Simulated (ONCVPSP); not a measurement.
**An ONCV potential for nickel, from input to tests**

Do these settings give a usable potential? It is generated, then checked for transferability, scattering, ghosts and hardness.

Program: ONCVPSP 4.0.1.1 (patched build). Reference atom: PBE, scalar-relativistic, spherical and spin-unpolarised. All values are calculated.

## (1) Starting point

The settings as typed:

```
element                 : nickel (Ni, Z = 28)
type                    : optimised norm-conserving Vanderbilt (ONCV)
frozen core             : [Ne]
valence charge          : 18
reference configuration : 3s2 3p6 3d8 4s2
partial waves           : 3s+4s: rc 1.30 bohr, ncon 4, nbas 7, qcut 8.1 1/bohr, 3 projectors, debl 0.6 Ha; 3p: rc 0.80 bohr, ncon 4, nbas 8, qcut 9.7 1/bohr, 2 projectors, debl 1.3 Ha; 3d: rc 1.25 bohr, ncon 4, nbas 9, qcut 14.3 1/bohr, 2 projectors, debl 2.9 Ha; f scattering state at 0.47 Ha: rc 1.15 bohr, ncon 4, nbas 7, qcut 10.5 1/bohr, 3 projectors, debl 0.5 Ha
local potential         : polynomial inside 0.50 bohr (lpopt 5, dvloc0 1 Ha)
core correction         : Teter function, fcfact 2.75, rcfact 1.45
```

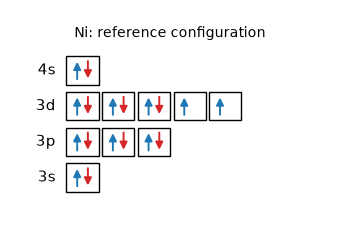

The outer shells as boxes. The arrows follow Hund's rule for the drawing; the calculation itself is spin-unpolarised.

The nodes and maxima of the atom's own shells, from an earlier all-electron run, set the scale for the radii.

All-electron outer shells of the reference configuration (PBE, scalar-relativistic, ld1.x):

```json
{"shell": "2p", "level (eV)": "-844.68", "outermost node (bohr)": "–", "outermost maximum (bohr)": "0.16"}
{"shell": "3s", "level (eV)": "-111.06", "outermost node (bohr)": "0.30", "outermost maximum (bohr)": "0.64"}
{"shell": "3p", "level (eV)": "-71.39", "outermost node (bohr)": "0.27", "outermost maximum (bohr)": "0.65"}
{"shell": "3d", "level (eV)": "-8.87", "outermost node (bohr)": "–", "outermost maximum (bohr)": "0.63"}
{"shell": "4s", "level (eV)": "-5.64", "outermost node (bohr)": "0.92", "outermost maximum (bohr)": "2.24"}
{"shell": "4p", "level (eV)": "-1.22", "outermost node (bohr)": "1.00", "outermost maximum (bohr)": "3.17"}
```

## (2) Generation

Ni.dat

```
# ATOM AND REFERENCE CONFIGURATION
# atsym  z   nc   nv     iexc    psfile
  Ni 28.00    3    4        4      upf
#
#   n    l    f
    1    0    2.00
    2    0    2.00
    2    1    6.00
    3    0    2.00
    3    1    6.00
    3    2    8.00
    4    0    2.00
#
# PSEUDOPOTENTIAL AND OPTIMIZATION
# lmax
    3
#
#   l,   rc,      ep,       ncon, nbas, qcut
    0    1.30    0.00    4    7    8.10
    1    0.80    0.00    4    8    9.70
    2    1.25    0.00    4    9   14.30
    3    1.15    0.47    4    7   10.50
#
# LOCAL POTENTIAL
# lloc, lpopt,  rc(5),   dvloc0
    4    5    0.50    1.00
#
# VANDERBILT-KLEINMAN-BYLANDER PROJECTORs
# l, nproj, debl
    0    3    0.60
    1    2    1.30
    2    2    2.90
    3    3    0.50
#
# MODEL CORE CHARGE
# icmod, fcfact, rcfact
    3    2.75    1.45
#
# LOG DERIVATIVE ANALYSIS
# epsh1, epsh2, depsh
   -6.00    5.00    0.04
#
# OUTPUT GRID
# rlmax, drl
    6.00    0.01
#
# TEST CONFIGURATIONS
# ncnf
    4
# nvcnf
#   n    l    f
    4
    3    0    2.00
    3    1    6.00
    3    2    8.00
    4    0    1.00
#
    4
    3    0    2.00
    3    1    6.00
    3    2    8.00
    4    0    0.00
#
    4
    3    0    2.00
    3    1    6.00
    3    2    7.00
    4    0    0.00
#
    5
    3    0    2.00
    3    1    6.00
    3    2    7.00
    4    0    2.00
    4    1    1.00
#
```

On the command line:

```console
oncvpsp.x < Ni.dat > Ni.out
```

Output in Ni.out (without the consistency checks and plot data):

```text
ONCVPSP  (Optimized Norm-Conservinng Vanderbilt PSeudopotential)
scalar-relativistic version 4.0.1.1, modified

#   n    l    f        energy (Ha)
    1    0    2.00    -3.0179302E+02
    2    0    2.00    -3.6081658E+01
    2    1    6.00    -3.1041524E+01
    3    0    2.00    -4.0813551E+00
    3    1    6.00    -2.6234603E+00
    3    2    8.00    -3.2611809E-01
    4    0    2.00    -2.0737762E-01

Reference configufation results
  iterations    31
  all-electron total energy (Ha)   -1.52053716D+03

Begin loop to  construct optimized pseudo wave functions
and semi-local pseudopoentials for all angular momenta

   Wellstate for l =  0  n =  5
     eigenvalue =   0.3926
     asymptotic potential =   0.8926
     half-point radius =  5.8149

Calculating optimized projector #   1

 for l=   0

    Fraction of norm inside rc  0.960597
    Optimizing pswf for qcut=   8.10 a_B^-1,  ecut=  32.77 Ha
    Residual kinetic energy error=  3.68D-05 Ha

    Energy error per electron        Cutoff
         Ha          eV             Ha
         0.01000     0.27211       11.12
         0.00100     0.02721       21.51
         0.00010     0.00272       29.66
         0.00001     0.00027       66.74

Calculating optimized projector #   2

 for l=   0

    Fraction of norm inside rc  0.045240
    Optimizing pswf for qcut=   8.10 a_B^-1,  ecut=  32.77 Ha
    Residual kinetic energy error=  4.51D-05 Ha

    Energy error per electron        Cutoff
         Ha          eV             Ha
         0.01000     0.27211        8.28
         0.00100     0.02721       16.63
         0.00010     0.00272       29.84
         0.00001     0.00027       59.23

Calculating optimized projector #   3

 for l=   0

    Fraction of norm inside rc  0.033511
    Optimizing pswf for qcut=   8.10 a_B^-1,  ecut=  32.77 Ha
    Residual kinetic energy error=  3.93D-05 Ha

    Energy error per electron        Cutoff
         Ha          eV             Ha
         0.01000     0.27211        8.01
         0.00100     0.02721       14.16
         0.00010     0.00272       29.62
         0.00001     0.00027       47.44

WARNING wellstate: negative energy specified for n= 4 l=  1
WARNING scattering state with energy  0.25000000
WARNING will be used for the first projector

   Wellstate for l =  1  n =  4
     eigenvalue =   0.2500
     asymptotic potential =   0.7500
     half-point radius =  3.2685

Calculating optimized projector #   1

 for l=   1

    Fraction of norm inside rc  0.587153
    Optimizing pswf for qcut=   9.70 a_B^-1,  ecut=  47.05 Ha
    Residual kinetic energy error=  9.01D-04 Ha

    Energy error per electron        Cutoff
         Ha          eV             Ha
         0.01000     0.27211       30.43
         0.00100     0.02721       41.05
         0.00010     0.00272      280.53
         0.00001     0.00027      334.12

Calculating optimized projector #   2

 for l=   1

    Fraction of norm inside rc  0.038517
    Optimizing pswf for qcut=   9.70 a_B^-1,  ecut=  47.05 Ha
    Residual kinetic energy error=  8.61D-05 Ha

    Energy error per electron        Cutoff
         Ha          eV             Ha
         0.01000     0.27211       23.34
         0.00100     0.02721       32.33
         0.00010     0.00272       42.49
         0.00001     0.00027      186.46

   Wellstate for l =  2  n =  5
     eigenvalue =   2.5739
     asymptotic potential =   3.0739
     half-point radius =  3.0830

Calculating optimized projector #   1

 for l=   2

    Fraction of norm inside rc  0.742652
    Optimizing pswf for qcut=  14.30 a_B^-1,  ecut= 102.31 Ha
    Residual kinetic energy error=  3.80D-07 Ha

    Energy error per electron        Cutoff
         Ha          eV             Ha
         0.01000     0.27211       59.91
         0.00100     0.02721       71.83
         0.00010     0.00272       81.38
         0.00001     0.00027       89.19

Calculating optimized projector #   2

 for l=   2

    Fraction of norm inside rc  0.074901
    Optimizing pswf for qcut=  14.30 a_B^-1,  ecut= 102.31 Ha
    Residual kinetic energy error=  2.54D-07 Ha

    Energy error per electron        Cutoff
         Ha          eV             Ha
         0.01000     0.27211       57.23
         0.00100     0.02721       71.43
         0.00010     0.00272       82.52
         0.00001     0.00027       91.32

   Wellstate for l =  3  n =  4
     eigenvalue =   0.4700
     asymptotic potential =   0.9700
     half-point radius =  7.2018

   Wellstate for l =  3  n =  5
     eigenvalue =   0.9700
     asymptotic potential =   1.4700
     half-point radius =  6.7242

   Wellstate for l =  3  n =  6
     eigenvalue =   1.4700
     asymptotic potential =   1.9700
     half-point radius =  6.8417

Calculating optimized projector #   1

 for l=   3

    Fraction of norm inside rc  0.000230
    Optimizing pswf for qcut=  10.50 a_B^-1,  ecut=  55.13 Ha
    Residual kinetic energy error=  5.30D-08 Ha

    Energy error per electron        Cutoff
         Ha          eV             Ha
         0.01000     0.27211        1.40
         0.00100     0.02721        3.40
         0.00010     0.00272       11.34
         0.00001     0.00027       26.05

Calculating optimized projector #   2

 for l=   3

    Fraction of norm inside rc  0.001670
    Optimizing pswf for qcut=  10.50 a_B^-1,  ecut=  55.13 Ha
    Residual kinetic energy error=  4.36D-07 Ha

    Energy error per electron        Cutoff
         Ha          eV             Ha
         0.01000     0.27211        3.27
         0.00100     0.02721       10.65
         0.00010     0.00272       25.26
         0.00001     0.00027       40.03

Calculating optimized projector #   3

 for l=   3

    Fraction of norm inside rc  0.004436
    Optimizing pswf for qcut=  10.50 a_B^-1,  ecut=  55.13 Ha
    Residual kinetic energy error=  1.67D-06 Ha

    Energy error per electron        Cutoff
         Ha          eV             Ha
         0.01000     0.27211        6.02
         0.00100     0.02721       17.47
         0.00010     0.00272       33.36
         0.00001     0.00027       46.78

Construct Vanderbilt / Kleinmman-Bylander projectors

B matrix Hermiticity error, ll=   0
   1   2    4.1218E-04
   1   3   -3.9799E-04
   2   3    1.5003E-05

  Orthonormal projector coefficients  1.0016E+03  2.3915E+01  2.5046E+00

B matrix Hermiticity error, ll=   1
   1   2    3.6703E-04

  Orthonormal projector coefficients  2.1421E+01  4.1610E+00

B matrix Hermiticity error, ll=   2
   1   2   -3.0145E-04

  Orthonormal projector coefficients -7.7323E+00 -5.0472E+00

B matrix Hermiticity error, ll=   3
   1   2    5.7972E-08
   1   3   -2.0224E-07
   2   3    2.9056E-07

  Orthonormal projector coefficients -1.1187E+02 -2.0320E+01 -5.0864E+00

Model core correction analysis
  based on d2Exc/dn_idn_j

d2excae - all-electron derivatives

   -4.366262D-02   -4.047965D-02   -2.932659D-02   -1.880464D-03
   -4.047985D-02   -3.883720D-02   -2.894607D-02   -2.235711D-03
   -2.932700D-02   -2.894630D-02   -2.657990D-02   -6.554948D-03
   -1.880311D-03   -2.235406D-03   -6.553522D-03   -3.205955D-02

d2excps - pseudofunction derivatives with no core correction

   -5.468314D-02   -4.120587D-02   -3.076414D-02   -2.758645D-03
   -4.120760D-02   -3.967766D-02   -3.180371D-02   -2.289375D-03
   -3.076475D-02   -3.180389D-02   -2.822439D-02   -6.527004D-03
   -2.759085D-03   -2.289070D-03   -6.525579D-03   -3.211538D-02

rms 2nd derivative error    3.040757E-03

rmatch, rhocmatch    0.3712   62.9231

Teter function model core charge with specified parameters

d2excps - pseudofunction derivatives with core correction

   -4.087935D-02   -3.759736D-02   -2.941571D-02   -1.887221D-03
   -3.759732D-02   -3.775753D-02   -3.081717D-02   -2.069694D-03
   -2.941580D-02   -3.081733D-02   -2.763824D-02   -6.446319D-03
   -1.887054D-03   -2.069380D-03   -6.444892D-03   -3.206053D-02

rms 2nd derivative error    1.452268E-03

Pseudoatom total energy -169.087626

Diagnostic tests using Vanderbilt-Kleinman-Bylander pseudopotentials
  1 or more projectors used as specified by nproj input data

   l    rcore       rmatch      e in        delta e   norm test  slope test

   0   1.3038628   1.3434509  -4.0813551   0.0000055   1.0002195   1.0001990
   0   1.3038628   1.3434509  -0.2073776   0.0000049   1.0000411   1.0000333
   0   1.3038628   1.3434509   0.3926224   0.0000348   1.0002807   1.0002807

   1   0.8031477   0.8275330  -2.6234603  -0.0000739   1.0002045   1.0002814
   1   0.8031477   0.8275330   0.2500000   0.0000222   1.0004862   1.0004862

   2   1.2503915   1.2883561  -0.3261181  -0.0000051   1.0001157   1.0001260
   2   1.2503915   1.2883561   2.5738819   0.0000581   1.0002925   1.0002925

   3   1.1568373   1.1919613   0.4700000   0.0000671   1.0000809   1.0000809
   3   1.1568373   1.1919613   0.9700000   0.0000781   1.0000940   1.0000940
   3   1.1568373   1.1919613   1.4700000   0.0000896   1.0001089   1.0001089

 Testing for bound ghosts
   n   l    E NL Schr. Eq   E Basis Diag.   E Cutoff

   1   0       -4.081350       -4.081347    155.52
   2   0       -0.207373       -0.076582    155.52

   2   1       -2.623534       -2.617570    468.13

   3   2       -0.326123       -0.320814    283.51

       3                      -11.645718    286.89  WARNING - GHOST(-)

 Testing for highly-localized positive-energy ghosts
       l    <radius>/rc     E Basis Diag.   E Cutoff

       0        0.414059       19.631733    155.52  WARNING - GHOST(+)

       0        0.368224     1041.026202    155.52  WARNING - GHOST(+)

Test configuration 0

   n   l     f        eae           eps        diff
   1   0  2.0000 -301.79302479
   2   0  2.0000  -36.08165790
   2   1  6.0000  -31.04152425
   3   0  2.0000   -4.08135507   -4.08134955    5.52D-06
   3   1  6.0000   -2.62346029   -2.62353417   -7.39D-05
   3   2  8.0000   -0.32611809   -0.32612323   -5.14D-06
   4   0  2.0000   -0.20737762   -0.20737276    4.86D-06

    Total energies and differences
      AE_ref= -1.52053716D+03  AE_tst= -1.52053716D+03  dif=  0.00D+00
      PS_ref= -1.69087626D+02  PS_tst= -1.69087626D+02  dif= -7.96D-13
      PSP excitation error=  7.96D-13

Test configuration 1

   n   l     f        eae           eps        diff
   1   0  2.0000 -302.12970706
   2   0  2.0000  -36.41105929
   2   1  6.0000  -31.37153017
   3   0  2.0000   -4.41610021   -4.41617479   -7.46D-05
   3   1  6.0000   -2.95872329   -2.95872632   -3.03D-06
   3   2  8.0000   -0.65871516   -0.65888981   -1.75D-04
   4   0  1.0000   -0.48450941   -0.48445553    5.39D-05

    Total energies and differences
      AE_ref= -1.52053716D+03  AE_tst= -1.52019455D+03  dif=  3.43D-01
      PS_ref= -1.69087626D+02  PS_tst= -1.68745005D+02  dif=  3.43D-01
      PSP excitation error= -8.96D-06

Test configuration 2

   n   l     f        eae           eps        diff
   1   0  2.0000 -302.52322818
   2   0  2.0000  -36.79354193
   2   1  6.0000  -31.75492161
   3   0  2.0000   -4.80484065   -4.80528076   -4.40D-04
   3   1  6.0000   -3.34774717   -3.34775752   -1.03D-05
   3   2  8.0000   -1.04241554   -1.04289123   -4.76D-04

    Total energies and differences
      AE_ref= -1.52053716D+03  AE_tst= -1.51955692D+03  dif=  9.80D-01
      PS_ref= -1.69087626D+02  PS_tst= -1.68107401D+02  dif=  9.80D-01
      PSP excitation error=  1.75D-05

Test configuration 3

   n   l     f        eae           eps        diff
   1   0  2.0000 -303.27509033
   2   0  2.0000  -37.56643301
   2   1  6.0000  -32.52586860
   3   0  2.0000   -5.53382286   -5.53668180   -2.86D-03
   3   1  6.0000   -4.06840434   -4.06913035   -7.26D-04
   3   2  7.0000   -1.72953876   -1.72869580    8.43D-04

    Total energies and differences
      AE_ref= -1.52053716D+03  AE_tst= -1.51818005D+03  dif=  2.36D+00
      PS_ref= -1.69087626D+02  PS_tst= -1.66730410D+02  dif=  2.36D+00
      PSP excitation error= -1.01D-04

Test configuration 4

   n   l     f        eae           eps        diff
   1   0  2.0000 -302.10576411
   2   0  2.0000  -36.42177835
   2   1  6.0000  -31.37902253
   3   0  2.0000   -4.38657161   -4.38757225   -1.00D-03
   3   1  6.0000   -2.92183820   -2.92205339   -2.15D-04
   3   2  7.0000   -0.59568835   -0.59407134    1.62D-03
   4   0  2.0000   -0.29677667   -0.29689992   -1.23D-04
   4   1  1.0000   -0.09620227   -0.09621878   -1.65D-05

    Total energies and differences
      AE_ref= -1.52053716D+03  AE_tst= -1.52014964D+03  dif=  3.88D-01
      PS_ref= -1.69087626D+02  PS_tst= -1.68700707D+02  dif=  3.87D-01
      PSP excitation error=  6.05D-04
```

Wall time 5.8 s (1 thread of Neoverse-V2, shared host).

The projector energies used in the p channel were -2.623, 0.250 Ha; the program set a typed value aside.

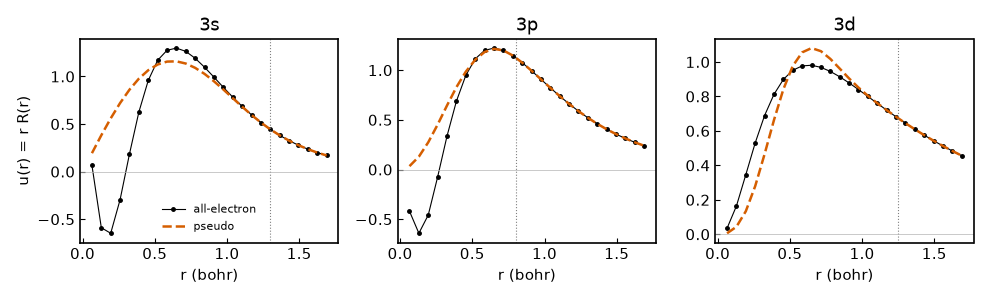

Bound waves of the atom and their pseudo partners (3s, 3p, 3d), with the matching radii dotted. The curves join 26 sampled radii, too few to resolve the innermost nodes.

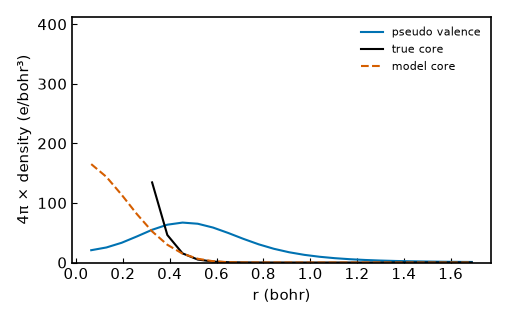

Valence density, true core and model core. The true core is left out near the nucleus, where the program caps it.

## (3) The configuration tests of the same run

Excitation and ionisation energies from 3s2 3p6 3d8 4s2, with the error of the potential.

```csv
valence configuration,charge,ΔE all-electron (eV),error AE − PS (meV)
3s2 3p6 3d8 4s1,+1,9.323,-0.2
3s2 3p6 3d8 4s0,+2,26.674,+0.5
3s2 3p6 3d7 4s0,+3,64.140,-2.7
3s2 3p6 3d7 4s2 4p1,0,10.545,+16
```

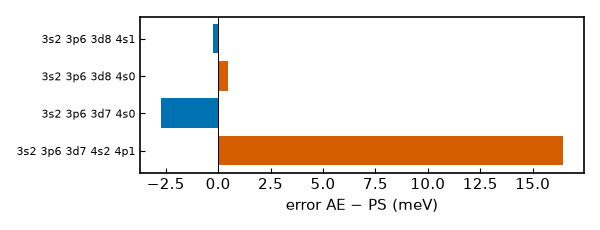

Error of the potential in each test configuration.

## (4) Scattering by logarithmic derivatives

Taken from the files of the generation run. The phase is arctan(r·R′/R) of the radial function R, unwrapped, with energies in Ha. A pole is an energy at which the radial function vanishes at the test radius. The pseudo phase is shifted by a multiple of π to meet the all-electron one at the reference energy. Levels narrower than the energy grid can be missing from the poles. The last column is the largest difference on the grid between −0.5 and +0.5 Ha.

| channel | radius (bohr) | reference (Ha) | poles AE | poles PS | window around the reference with phases within 0.05 rad (Ha) | largest difference near zero (rad) |
| --- | --- | --- | --- | --- | --- | --- |
| s | 1.32 | -0.21 | -3.60 | -3.60 | the whole range | 0.000 |
| p | 0.81 | -2.62 | 3.95 | 3.95 | the whole range | 0.000 |
| d | 1.27 | -0.33 | 0.67 | 0.67 | the whole range | 0.000 |
| f | 1.17 | 0.47 | none | none | the whole range | 0.000 |

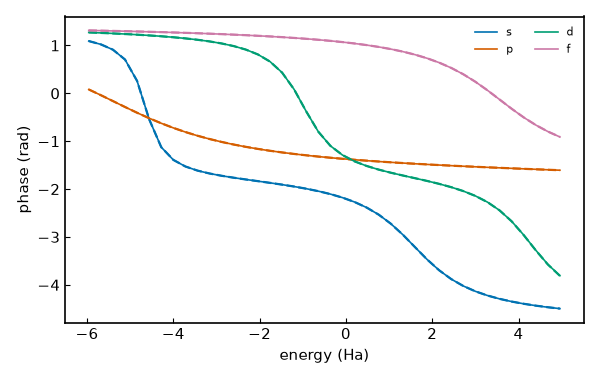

All-electron (solid) and pseudo (dashed) phases against energy.

## (5) Convergence and ghost test

Read off the output, the cutoffs (Ha) at which the residual kinetic energy of the hardest occupied pseudo-wave falls to 1 and 0.1 mHa per electron: 72 Ha and 281 Ha.

The program's own ghost test: GHOST(-) flagged for f at -316.9 eV; GHOST(+) flagged for s at 534.2 eV, s at 28327.8 eV.

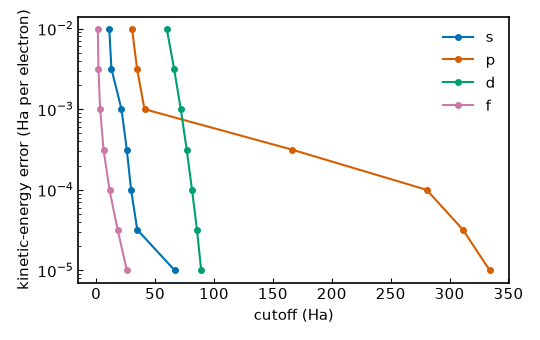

Convergence profile of the first projector's wave in each channel.

## (6) Results

| quantity | value |
| --- | --- |
| cutoffs for 1 and 0.1 mHa per electron, occupied waves | 72 Ha and 281 Ha |
| bound ghosts | f at -316.90 eV |
| GHOST(+) flags | s at 534 eV (1 near or above the test basis's cutoff) |
| largest test error (AE − PS) | +16 meV, for 3s2 3p6 3d7 4s2 4p1 |
| largest phase difference near zero energy, channels read | 0.000 rad |
| rms error of d²Exc/dn², without and with the model core | 3.04 and 1.45 mHa |
| projector energies reset by the program | p: -2.623, 0.250 Ha |

**Reading.** A bound ghost (f) makes it unfit for use: electrons can fall into a state that the atom doesn't have. The worst unpolarised test, 3s2 3p6 3d7 4s2 4p1, is off by 16 meV on 10.5 eV; by total energies transferability rates as good. Atomic tests can pass in spite of a ghost, since they solve only for the levels asked. It counts as very hard, with 72 Ha needed at the looser tolerance. The tighter tolerance needs 281 Ha, and converged work needs a cutoff nearer that. At the looser tolerance the 3d wave is the slowest; 3p needs 41 Ha. Near zero energy the phases of the channels with partial waves agree within 0.001 rad. The program also flags highly localised states, GHOST(+) (s). These are tests on the free atom; a crystal test is still owed.
